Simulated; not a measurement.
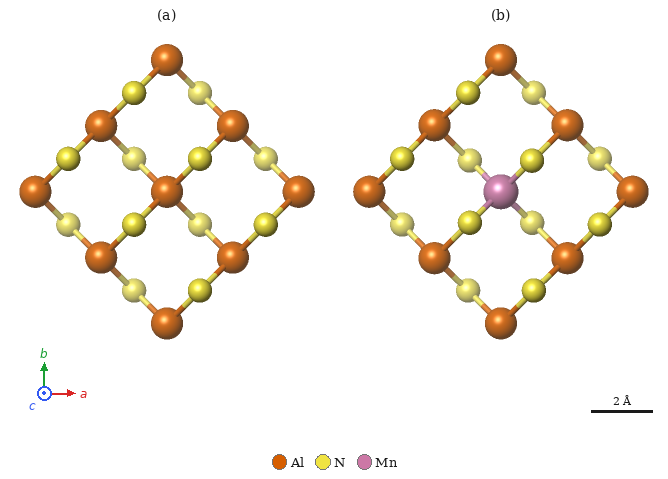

Left: perfect AlN. Right: the same region with one point defect, after relaxing the atoms in a supercell of 64 sites. Style: ball-and-stick. Shown: the atoms within 4.6 Å of one point, in a slice 4.2 Å thick across the line of sight, along the c axis.

Method: DFT, PBEsol, PAW, plane waves. Settings: plane-wave cutoff 420 eV; k-point mesh 1 × 1 × 1; mesh shifted by (0.25, 0.25, 0.25); no spin polarisation. Fermi-Dirac smearing of 0.01 eV. A uniform background neutralises the charged cell. The axes drawn are those of the host's conventional cell.

**What kind of defect was made?**

An aluminium atom is replaced by manganese.

The charge state of the cell is +2.

**How does the lattice respond?**

In the host the Al atom has 4 N at 1.90 Å; the Mn atom ends with 4 N at 1.79 Å. Of the host's atoms, a nitrogen atom moves furthest from its site, by 0.11 Å.

Limits of the set-up: an element that often carries a moment was run without spin polarisation; the cell is charged, on a uniform background, and energies carry no finite-size correction.

The PBEsol relaxation behind this (64 atoms in its input) took 26 s of wall time on 7 threads of Arm Neoverse V2. The command was `dft run in.yaml --threads 7 --pin off --max-ram 13300MiB --runs-dir r --events-out ev --progress --plain`. The machine was shared, so the time is rough. The program was a development build.
